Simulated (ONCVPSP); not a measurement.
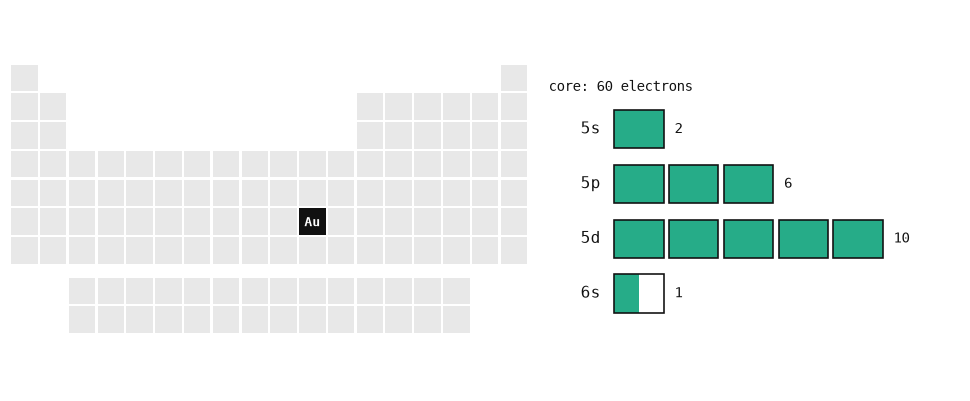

Left, the place of gold in the periodic table; right, the valence shells of the reference configuration: a box for each of the 2l + 1 orbitals, shaded by the share of the shell that is filled, with the electron count at the right.

## Pseudopotential generation for Au

- system: gold (Au, Z = 79), core [Kr] 4d10 4f14, reference valence 5s2 5p6 5d10 6s1, valence charge 19.
- method: ONCV potential, PBE, scalar-relativistic, made with ONCVPSP 4.0.1

**Results in brief**

- outcome: generated, with a spurious state above the valence levels
- cutoffs needed: 40 Ha and 141 Ha (the cutoffs at which the residual kinetic energy of the hardest occupied pseudo-wave falls to 1 and 0.1 mHa per electron)
- ghost test: no bound ghost flagged; GHOST(+) flagged for s at 87.0 eV, f at 192.2 eV (flags above 300 eV left out)
- largest excitation error: +45 meV (all-electron minus pseudo) for 5s2 5p6 5d7 6s0, out of 4 test configurations
- rms error of d²Exc/dni dnj: 7.19 mHa without and 0.76 mHa with the model core
- clearest signs, in the scattering phases, of states that the all-electron atom lacks: s near 3.2 Ha
- range over which the phases arctan(r R′/R) at the test radius agree within 0.05 rad (a looser test near the poles than one of phase shifts): s: up to about 2.9 Ha; p: over the whole range computed; d: over the whole range computed; f: up to about 3.7 Ha
- hardware: 1 CPU thread, shared host
- wall time: 6 s

**Notes**

The scattering phases show an s state near 3.2 Ha, 3.4 Ha above the channel's reference energy, that the all-electron atom lacks; it spoils states at that energy. Warnings of the program, in the generation or the tests: wellstate: negative energy specified for n= 6 l= 1.

**Input file**
```
# ATOM AND REFERENCE CONFIGURATION
# atsym  z   nc   nv     iexc    psfile
  Au 79.00   10    4        4      upf
#
#   n    l    f
    1    0    2.00
    2    0    2.00
    2    1    6.00
    3    0    2.00
    3    1    6.00
    3    2   10.00
    4    0    2.00
    4    1    6.00
    4    2   10.00
    4    3   14.00
    5    0    2.00
    5    1    6.00
    5    2   10.00
    6    0    1.00
#
# PSEUDOPOTENTIAL AND OPTIMIZATION
# lmax
    3
#
#   l,   rc,      ep,       ncon, nbas, qcut
    0    1.60    0.00    3    8    8.40
    1    1.15    0.00    4    8    8.50
    2    2.20    0.00    4    8    6.70
    3    2.30    0.14    5    9    5.40
#
# LOCAL POTENTIAL
# lloc, lpopt,  rc(5),   dvloc0
    4    5    0.95    4.00
#
# VANDERBILT-KLEINMAN-BYLANDER PROJECTORs
# l, nproj, debl
    0    2    3.00
    1    2    0.80
    2    2    1.30
    3    2    2.50
#
# MODEL CORE CHARGE
# icmod, fcfact, rcfact
    2    0.20    1.15
#
# LOG DERIVATIVE ANALYSIS
# epsh1, epsh2, depsh
   -5.00    5.00    0.04
#
# OUTPUT GRID
# rlmax, drl
    6.00    0.01
#
# TEST CONFIGURATIONS
# ncnf
    4
# nvcnf
#   n    l    f
    4
    5    0    2.00
    5    1    6.00
    5    2   10.00
    6    0    0.00
#
    4
    5    0    2.00
    5    1    6.00
    5    2    9.00
    6    0    0.00
#
    4
    5    0    2.00
    5    1    6.00
    5    2    8.00
    6    0    0.00
#
    4
    5    0    2.00
    5    1    6.00
    5    2    7.00
    6    0    0.00
#
```

Run as:
```bash
oncvpsp.x < Au.dat > Au.out
```

**Output (extracts)**
```
ONCVPSP  (Optimized Norm-Conservinng Vanderbilt PSeudopotential)
scalar-relativistic version 4.0.1

#   n    l    f        energy (Ha)
    1    0    2.00    -2.9689259E+03
    2    0    2.00    -5.2382240E+02
    2    1    6.00    -4.5276778E+02
    3    0    2.00    -1.2363495E+02
    3    1    6.00    -1.0302982E+02
    3    2   10.00    -8.1043342E+01
    4    0    2.00    -2.6835011E+01
    4    1    6.00    -2.0080110E+01
    4    2   10.00    -1.1976524E+01
    4    3   14.00    -2.9811731E+00
    5    0    2.00    -3.9824900E+00
    5    1    6.00    -2.1969617E+00
    5    2   10.00    -2.5273410E-01
    6    0    1.00    -2.1176012E-01

Reference configufation results
  iterations    27
  all-electron total energy (Ha)   -1.90118705D+04

Begin loop to  construct optimized pseudo wave functions
and semi-local pseudopoentials for all angular momenta

Calculating optimized projector #   1

 for l=   0

    Fraction of norm inside rc  0.973238
    Optimizing pswf for qcut=   8.41 a_B^-1,  ecut=  35.36 Ha
    Residual kinetic energy error=  4.57D-07 Ha

    Energy error per electron        Cutoff
         Ha          eV             Ha
         0.01000     0.27211       17.82
         0.00100     0.02721       23.43
         0.00010     0.00272       27.77
         0.00001     0.00027       30.99

Calculating optimized projector #   2

 for l=   0

    Fraction of norm inside rc  0.078851
    Optimizing pswf for qcut=   8.41 a_B^-1,  ecut=  35.36 Ha
    Residual kinetic energy error=  4.80D-07 Ha

    Energy error per electron        Cutoff
         Ha          eV             Ha
         0.01000     0.27211       14.16
         0.00100     0.02721       21.84
         0.00010     0.00272       27.03
         0.00001     0.00027       30.90

WARNING wellstate: negative energy specified for n= 6 l=  1
WARNING scattering state with energy  0.25000000
WARNING will be used for the first projector

   Wellstate for l =  1  n =  6
     eigenvalue =   0.2500
     asymptotic potential =   0.7500
     half-point radius =  3.7135

Calculating optimized projector #   1

 for l=   1

    Fraction of norm inside rc  0.628723
    Optimizing pswf for qcut=   8.49 a_B^-1,  ecut=  36.06 Ha
    Residual kinetic energy error=  1.48D-03 Ha

    Energy error per electron        Cutoff
         Ha          eV             Ha
         0.01000     0.27211       28.39
         0.00100     0.02721       39.92
         0.00010     0.00272      140.77
         0.00001     0.00027      166.23

Calculating optimized projector #   2

 for l=   1

    Fraction of norm inside rc  0.051935
    Optimizing pswf for qcut=   8.49 a_B^-1,  ecut=  36.06 Ha
    Residual kinetic energy error=  3.05D-04 Ha

    Energy error per electron        Cutoff
         Ha          eV             Ha
         0.01000     0.27211       20.05
         0.00100     0.02721       31.81
         0.00010     0.00272       51.13
         0.00001     0.00027      133.67

   Wellstate for l =  2  n =  7
     eigenvalue =   1.0473
     asymptotic potential =   1.5473
     half-point radius =  5.6632

Calculating optimized projector #   1

 for l=   2

    Fraction of norm inside rc  0.824234
    Optimizing pswf for qcut=   6.70 a_B^-1,  ecut=  22.42 Ha
    Residual kinetic energy error=  3.58D-06 Ha

    Energy error per electron        Cutoff
         Ha          eV             Ha
         0.01000     0.27211       13.51
         0.00100     0.02721       16.75
         0.00010     0.00272       19.27
         0.00001     0.00027       21.64

Calculating optimized projector #   2

 for l=   2

    Fraction of norm inside rc  0.089354
    Optimizing pswf for qcut=   6.70 a_B^-1,  ecut=  22.42 Ha
    Residual kinetic energy error=  4.07D-06 Ha

    Energy error per electron        Cutoff
         Ha          eV             Ha
         0.01000     0.27211       12.21
         0.00100     0.02721       16.04
         0.00010     0.00272       19.08
         0.00001     0.00027       21.75

   Wellstate for l =  3  n =  5
     eigenvalue =   0.1400
     asymptotic potential =   0.6400
     half-point radius = 19.0222

   Wellstate for l =  3  n =  7
     eigenvalue =   2.6400
     asymptotic potential =   3.1400
     half-point radius =  4.4121

Calculating optimized projector #   1

 for l=   3

    Fraction of norm inside rc  0.000379
    Optimizing pswf for qcut=   5.40 a_B^-1,  ecut=  14.60 Ha
    Residual kinetic energy error=  8.73D-08 Ha

    Energy error per electron        Cutoff
         Ha          eV             Ha
         0.01000     0.27211        0.27
         0.00100     0.02721        0.56
         0.00010     0.00272        2.36
         0.00001     0.00027        6.86

Calculating optimized projector #   2

 for l=   3

    Fraction of norm inside rc  0.202740
    Optimizing pswf for qcut=   5.40 a_B^-1,  ecut=  14.60 Ha
    Residual kinetic energy error=  6.60D-03 Ha

    Energy error per electron        Cutoff
         Ha          eV             Ha
         0.01000     0.27211       13.79
         0.00100     0.02721       26.29
         0.00010     0.00272       68.70
         0.00001     0.00027       78.69

Construct Vanderbilt / Kleinmman-Bylander projectors

B matrix Hermiticity error, ll=   0
   1   2    6.4801E-04

  Orthonormal projector coefficients  1.6555E+01  2.4125E+00

B matrix Hermiticity error, ll=   1
   1   2    4.1210E-04

  Orthonormal projector coefficients  1.5267E+01  2.4550E+00

B matrix Hermiticity error, ll=   2
   1   2   -1.2162E-04

  Orthonormal projector coefficients  5.8170E+00 -1.6746E+00

B matrix Hermiticity error, ll=   3
   1   2   -3.3962E-06

  Orthonormal projector coefficients -1.2103E+01  3.2676E+00

Model core correction analysis
  based on d2Exc/dn_idn_j

d2excae - all-electron derivatives

   -3.004153D-02   -2.565742D-02   -1.244171D-02   -1.485112D-03
   -2.565748D-02   -2.494441D-02   -1.534942D-02   -2.133440D-03
   -1.244178D-02   -1.534947D-02   -1.683188D-02   -9.877649D-03
   -1.485069D-03   -2.133230D-03   -9.876719D-03   -2.465249D-02

d2excps - pseudofunction derivatives with no core correction

   -5.555258D-02   -3.329272D-02   -1.383907D-02   -3.627339D-03
   -3.329463D-02   -3.118460D-02   -1.702518D-02   -2.640032D-03
   -1.383943D-02   -1.702535D-02   -1.767943D-02   -1.003179D-02
   -3.629081D-03   -2.639850D-03   -1.003086D-02   -2.481965D-02

rms 2nd derivative error    7.186763E-03

amplitude prefactor, scale prefactor
    5.7154    1.2726

d2excps - pseudofunction derivatives with core correction

   -2.854619D-02   -2.411898D-02   -1.155169D-02   -1.581944D-03
   -2.411892D-02   -2.552041D-02   -1.552375D-02   -2.075772D-03
   -1.155171D-02   -1.552380D-02   -1.737914D-02   -9.902136D-03
   -1.581901D-03   -2.075562D-03   -9.901208D-03   -2.465532D-02

rms 2nd derivative error    7.612921E-04

Pseudoatom total energy -136.675163

Diagnostic tests using Vanderbilt-Kleinman-Bylander pseudopotentials
  1 or more projectors used as specified by nproj input data

   l    rcore       rmatch      e in        delta e   norm test  slope test

   0   1.6037727   1.6524667  -3.9824900   0.0000083   1.0002866   1.0002635
   0   1.6037727   1.6524667  -0.2117601   0.0000068   1.0000566   1.0000318

   1   1.1541277   1.1891695  -2.1969617  -0.0000388   1.0002271   1.0002738
   1   1.1541277   1.1891695   0.2500000   0.0000062   1.0005727   1.0005727

   2   2.2020937   2.2689540  -0.2527341  -0.0000033   1.0001085   1.0001109
   2   2.2020937   2.2689540   1.0472659   0.0000066   1.0001926   1.0001926

   3   2.3100407   2.3801786   0.1400000   0.0000033   0.9999885   0.9999885
   3   2.3100407   2.3801786   2.6400000  -0.0000334   1.0006581   1.0006581

 Testing for bound ghosts
   n   l    E NL Schr. Eq   E Basis Diag.   E Cutoff

   1   0       -3.982482       -3.982481    103.13
   2   0       -0.211753       -0.165133    103.13

   2   1       -2.197000       -2.196514    226.98

   3   2       -0.252737       -0.252453     71.19

 Testing for highly-localized positive-energy ghosts
       l    <radius>/rc     E Basis Diag.   E Cutoff

       0        0.296025        3.196320    103.13  WARNING - GHOST(+)

       1        0.967296       14.617627    226.98  WARNING - GHOST(+)

       3        0.578209        7.064103     91.64  WARNING - GHOST(+)

Test configuration 0

   n   l     f        eae           eps        diff
   1   0  2.0000-2968.92589778
   2   0  2.0000 -523.82239757
   2   1  6.0000 -452.76777819
   3   0  2.0000 -123.63495332
   3   1  6.0000 -103.02982059
   3   2 10.0000  -81.04334170
   4   0  2.0000  -26.83501075
   4   1  6.0000  -20.08010982
   4   2 10.0000  -11.97652401
   4   3 14.0000   -2.98117312
   5   0  2.0000   -3.98249004   -3.98248171    8.33D-06
   5   1  6.0000   -2.19696170   -2.19700046   -3.88D-05
   5   2 10.0000   -0.25273410   -0.25273742   -3.32D-06
   6   0  1.0000   -0.21176012   -0.21175331    6.81D-06

    Total energies and differences
      AE_ref= -1.90118705D+04  AE_tst= -1.90118705D+04  dif=  0.00D+00
      PS_ref= -1.36675163D+02  PS_tst= -1.36675163D+02  dif=  1.14D-13
      PSP excitation error= -1.14D-13

Test configuration 1

   n   l     f        eae           eps        diff
   1   0  2.0000-2969.23845579
   2   0  2.0000 -524.13205489
   2   1  6.0000 -453.07748944
   3   0  2.0000 -123.94533868
   3   1  6.0000 -103.34021348
   3   2 10.0000  -81.35347159
   4   0  2.0000  -27.14592613
   4   1  6.0000  -20.39101133
   4   2 10.0000  -12.28732625
   4   3 14.0000   -3.29206627
   5   0  2.0000   -4.29519845   -4.29728105   -2.08D-03
   5   1  6.0000   -2.51159431   -2.51216090   -5.67D-04
   5   2 10.0000   -0.56330305   -0.56342402   -1.21D-04

    Total energies and differences
      AE_ref= -1.90118705D+04  AE_tst= -1.90115247D+04  dif=  3.46D-01
      PS_ref= -1.36675163D+02  PS_tst= -1.36329241D+02  dif=  3.46D-01
      PSP excitation error= -1.53D-04

Test configuration 2

   n   l     f        eae           eps        diff
   1   0  2.0000-2969.72618425
   2   0  2.0000 -524.62115712
   2   1  6.0000 -453.56656093
   3   0  2.0000 -124.43344283
   3   1  6.0000 -103.82830940
   3   2 10.0000  -81.84179869
   4   0  2.0000  -27.63340372
   4   1  6.0000  -20.87845512
   4   2 10.0000  -12.77477372
   4   3 14.0000   -3.77917787
   5   0  2.0000   -4.77767282   -4.77924251   -1.57D-03
   5   1  6.0000   -2.98759060   -2.98803292   -4.42D-04
   5   2  9.0000   -1.00452237   -1.00431688    2.05D-04

    Total energies and differences
      AE_ref= -1.90118705D+04  AE_tst= -1.90107453D+04  dif=  1.13D+00
      PS_ref= -1.36675163D+02  PS_tst= -1.35549733D+02  dif=  1.13D+00
      PSP excitation error= -2.65D-04

Test configuration 3

   n   l     f        eae           eps        diff
   1   0  2.0000-2970.27701397
   2   0  2.0000 -525.17380356
   2   1  6.0000 -454.11921575
   3   0  2.0000 -124.98366221
   3   1  6.0000 -104.37851569
   3   2 10.0000  -82.39247151
   4   0  2.0000  -28.18194718
   4   1  6.0000  -21.42687137
   4   2 10.0000  -13.32310224
   4   3 14.0000   -4.32673582
   5   0  2.0000   -5.31599183   -5.31679979   -8.08D-04
   5   1  6.0000   -3.51618655   -3.51612920    5.74D-05
   5   2  8.0000   -1.49306472   -1.49187321    1.19D-03

    Total energies and differences
      AE_ref= -1.90118705D+04  AE_tst= -1.90095003D+04  dif=  2.37D+00
      PS_ref= -1.36675163D+02  PS_tst= -1.34305113D+02  dif=  2.37D+00
      PSP excitation error=  9.09D-05

Test configuration 4

   n   l     f        eae           eps        diff
   1   0  2.0000-2970.88198894
   2   0  2.0000 -525.78092415
   2   1  6.0000 -454.72640163
   3   0  2.0000 -125.58666662
   3   1  6.0000 -104.98150209
   3   2 10.0000  -82.99619056
   4   0  2.0000  -28.78200560
   4   1  6.0000  -22.02668465
   4   2 10.0000  -13.92270553
   4   3 14.0000   -4.92506231
   5   0  2.0000   -5.89987958   -5.89962070    2.59D-04
   5   1  6.0000   -4.08733150   -4.08624349    1.09D-03
   5   2  7.0000   -2.02064539   -2.01756984    3.08D-03

    Total energies and differences
      AE_ref= -1.90118705D+04  AE_tst= -1.90077470D+04  dif=  4.12D+00
      PS_ref= -1.36675163D+02  PS_tst= -1.32553302D+02  dif=  4.12D+00
      PSP excitation error=  1.66D-03
```

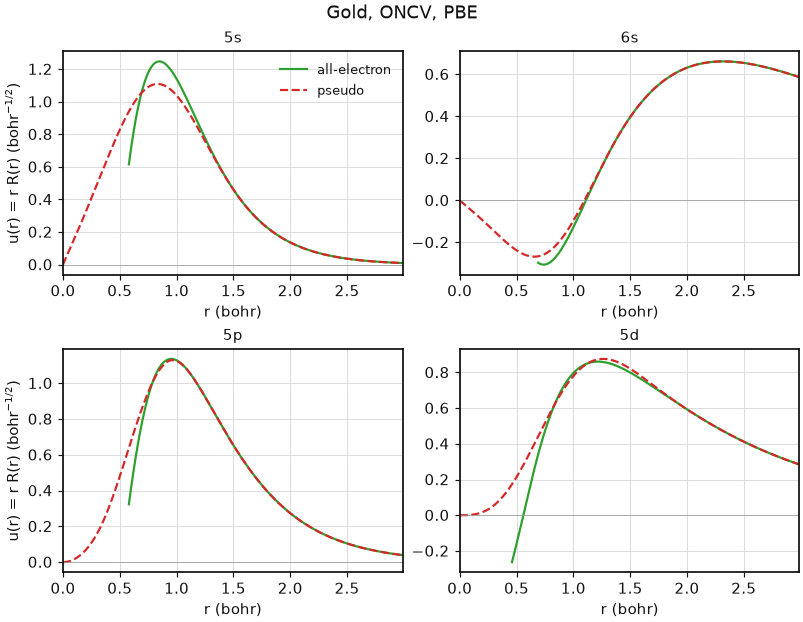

Pseudo-waves (dashed) against the all-electron radial functions (solid). The innermost oscillations of some all-electron curves aren't drawn. Reference configuration 5s2 5p6 5d10 6s1.

- Matching radii: 5s at 1.60 bohr; 6s at 1.60 bohr; 5p at 1.15 bohr; 5d at 2.20 bohr. The curves merge smoothly, so the plot gives these only roughly.
- Nodes of the pseudo-waves: 5s has no node; 6s has a node at about 1.1 bohr; 5p has no node; 5d has no node. A node in 6s is expected, since a lower shell of the same l is also in the valence and the two must stay orthogonal.
- Cutoffs needed: 40 Ha (loose) and 141 Ha (tight), as the cutoffs at which the residual kinetic energy of the hardest occupied pseudo-wave falls to 1 and 0.1 mHa per electron.

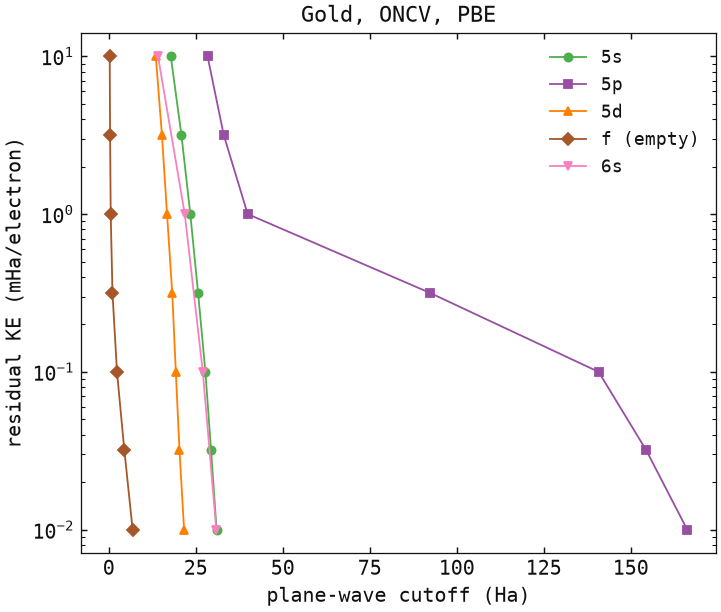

Residual kinetic energy of the pseudo-waves (the first of each channel, and further valence shells) beyond the plane-wave cutoff, as the generator prints it.

- Cutoffs for 1 mHa per electron: 5p: 40 Ha; 5s: 23 Ha; 6s: 22 Ha; 5d: 17 Ha; f (empty): 0.6 Ha.
- Hardest wave at 1 mHa per electron: 5p, with rc = 1.15 bohr and qcut = 8.5 1/bohr. The optimisation minimises, but can't always remove, the kinetic energy above qcut²/2 = 36.1 Ha, and a larger rc would as a rule soften the wave at some cost in transferability.
- Cutoffs for the occupied states: 40 Ha for 1 mHa and 141 Ha for 0.1 mHa per electron. The first is set by 5p.

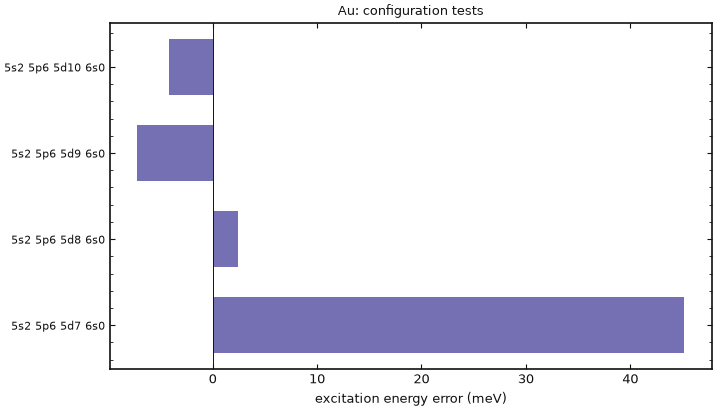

Errors, all-electron minus pseudo, of the energies of valence configurations relative to the unpolarised reference 5s2 5p6 5d10 6s1.

- Worst configuration: 5s2 5p6 5d7 6s0 (charge +4): the error is +45 meV on an all-electron energy of +112.21 eV relative to the reference, or 0.04 %.
- Errors in meV: 5s2 5p6 5d10 6s0: -4.2; 5s2 5p6 5d9 6s0: -7.2; 5s2 5p6 5d8 6s0: +2.5; 5s2 5p6 5d7 6s0: +45.
